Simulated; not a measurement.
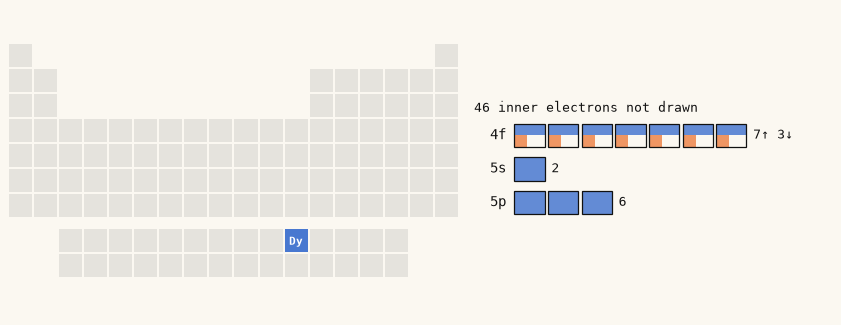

Fig. 1: Left, the place of dysprosium in the periodic table; right, the outer shells as the input fills them: a box for each of the 2l + 1 orbitals, shaded by the share of the shell that is filled, up spin in the upper half and down spin in the lower, with the electron count at the right.

Atomic calculation for Dy²⁺

Dy²⁺ (Z = 66, 64 electrons) in the configuration [Xe] 4f10 (high spin). Computed at this level: scalar-relativistic Kohn-Sham, PBE, spin-polarised, spherical densities, finite nucleus (the in-house radial solver).

### The input
```
Z 66
configuration [Xe] 4f7 4f3
relativity scalar-relativistic
functional pbe,pbe
spin polarised
nucleus finite rms 5.2218 fm
c 137.035999084
```

Energies in input and log are in hartree, lengths in bohr (the nuclear radius in fm).

Hardware: 1 CPU thread, shared host.

### Log
```
1s      1   1.0000       -1972.13182858
2s      1   1.0000        -328.83759679
2p      1   3.0000        -291.86049111
3s      1   1.0000         -73.61040415
3p      1   3.0000         -62.25542222
3d      1   5.0000         -47.64103742
4s      1   1.0000         -15.01751503
4p      1   3.0000         -11.27925782
4d      1   5.0000          -6.18670547
4f      1   7.0000          -0.67290148
5s      1   1.0000          -2.34370002
5p      1   3.0000          -1.46777861
1s      2   1.0000       -1972.13181837
2s      2   1.0000        -328.83639032
2p      2   3.0000        -291.85963385
3s      2   1.0000         -73.55329623
3p      2   3.0000         -62.19850313
3d      2   5.0000         -47.59758579
4s      2   1.0000         -14.89061009
4p      2   3.0000         -11.15370990
4d      2   5.0000          -6.06273371
4f      2   3.0000          -0.56522813
5s      2   1.0000          -2.28018203
5p      2   3.0000          -1.42190616
Etot -12155.625828209393
Ekin 13111.833903281135
Encl -29713.099838437305
Eh 4708.458282734449
Exc -262.81817578767254
err 9.408657404163675e-09
it 16
```

### Orbitals

| orbital | occupation | energy (eV) | ⟨r⟩ (bohr) | outer maximum (bohr) |
| --- | --- | --- | --- | --- |
| 1s up | 1 | −53664.4 | 0.02112 | 0.0134 |
| 1s down | 1 | −53664.4 | 0.02112 | 0.0134 |
| 2s up | 1 | −8948.1 | 0.08978 | 0.0760 |
| 2s down | 1 | −8948.1 | 0.08978 | 0.0760 |
| 2p up | 3 | −7941.9 | 0.07945 | 0.0617 |
| 2p down | 3 | −7941.9 | 0.07945 | 0.0617 |
| 3s up | 1 | −2003.0 | 0.2346 | 0.215 |
| 3s down | 1 | −2001.5 | 0.2345 | 0.215 |
| 3p up | 3 | −1694.1 | 0.2335 | 0.212 |
| 3p down | 3 | −1692.5 | 0.2333 | 0.212 |
| 3d up | 5 | −1296.4 | 0.2122 | 0.173 |
| 3d down | 5 | −1295.2 | 0.2120 | 0.173 |
| 4s up | 1 | −408.647 | 0.5300 | 0.494 |
| 4s down | 1 | −405.194 | 0.5300 | 0.494 |
| 4p up | 3 | −306.924 | 0.5617 | 0.516 |
| 4p down | 3 | −303.508 | 0.5618 | 0.516 |
| 4d up | 5 | −168.349 | 0.6097 | 0.535 |
| 4d down | 5 | −164.975 | 0.6104 | 0.535 |
| 5s up | 1 | −63.775 | 1.295 | 1.16 |
| 5s down | 1 | −62.047 | 1.307 | 1.16 |
| 5p up | 3 | −39.940 | 1.526 | 1.32 |
| 5p down | 3 | −38.692 | 1.546 | 1.33 |
| 4f up | 7 | −18.311 | 0.8531 | 0.539 |
| 4f down | 3 | −15.381 | 0.8913 | 0.541 |

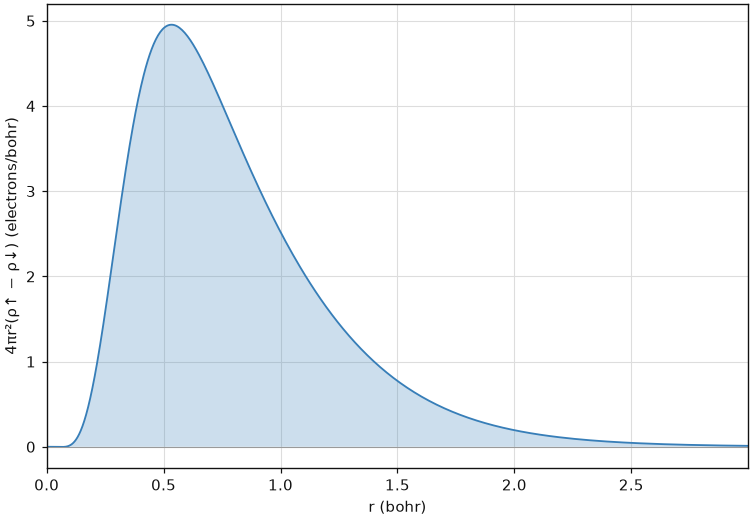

Fig. 2: The radial spin density. The curve integrates to 4 unpaired electrons, held by 4f (+4). Its largest value, 4.95 electrons/bohr, lies near r = 0.54 bohr. Regions of the opposite sign are negligible.

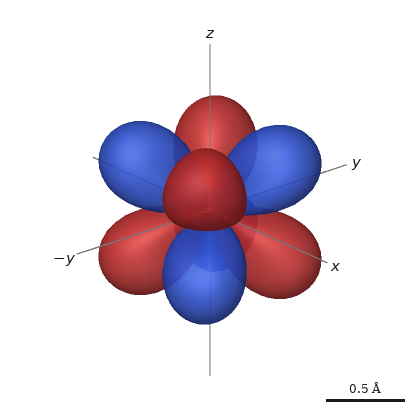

Fig. 3: One occupied orbital of up spin is shown. The surface of constant |ψ| that holds about 85 % of the electron is drawn, blue where ψ is positive and red where it is negative. The radial function comes from the spherical calculation and is multiplied by a real spherical harmonic; the overall sign is chosen so that the largest lobe of P(r) is positive; at the scalar-relativistic level it is the large component. It is 4f(xyz) of up spin. It has the three coordinate planes as nodes and no radial node. The maximum of P² lies at 0.539 bohr, ⟨r⟩ = 0.853 bohr, 90 % of the charge lies within 1.49 bohr, and the eigenvalue is −18.3 eV, with 7 electrons in the shell for this spin.

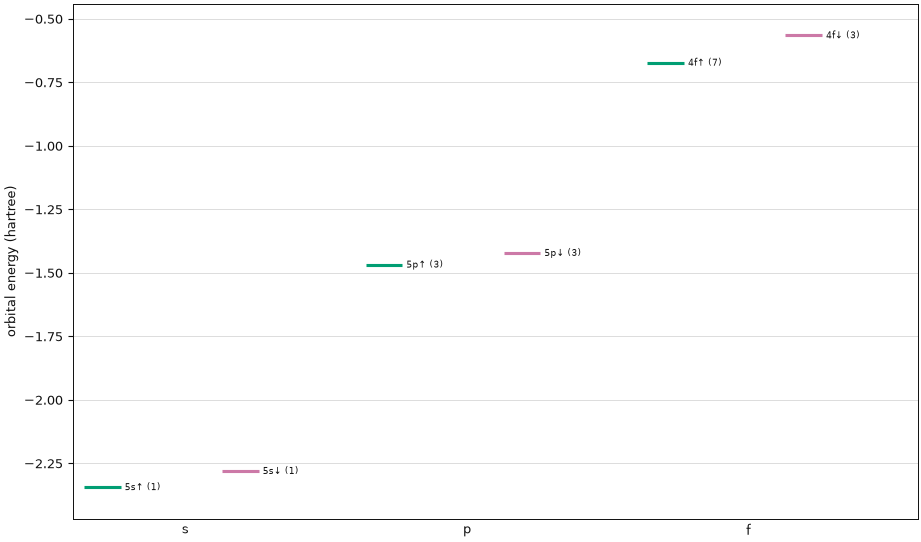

Fig. 4: The outer levels are drawn by angular momentum (occupations in brackets, up spins at the left of each column and down spins at the right). The highest occupied level is 4f down at −0.565 hartree. The highest 4 occupied levels, from the top down, are 4f down (−0.565 hartree), 4f up (−0.673 hartree), 5p down (−1.42 hartree), 5p up (−1.47 hartree). The largest exchange splitting (down less up) among the shells drawn in both spins is that of 4f, 0.108 hartree.

### Key numbers

- outcome: converged
- total energy: −12155.6258 hartree
- kinetic energy: 13111.8339 hartree
- electron–nucleus energy: −29713.0998 hartree
- Hartree energy: 4708.4583 hartree
- exchange–correlation energy: −262.818176 hartree
- radius at density 0.001 e/bohr³: 3.40 bohr
- SCF iterations: 16

Cost: the run behind this took 0.26 s (wall time) on one thread (processor not recorded).
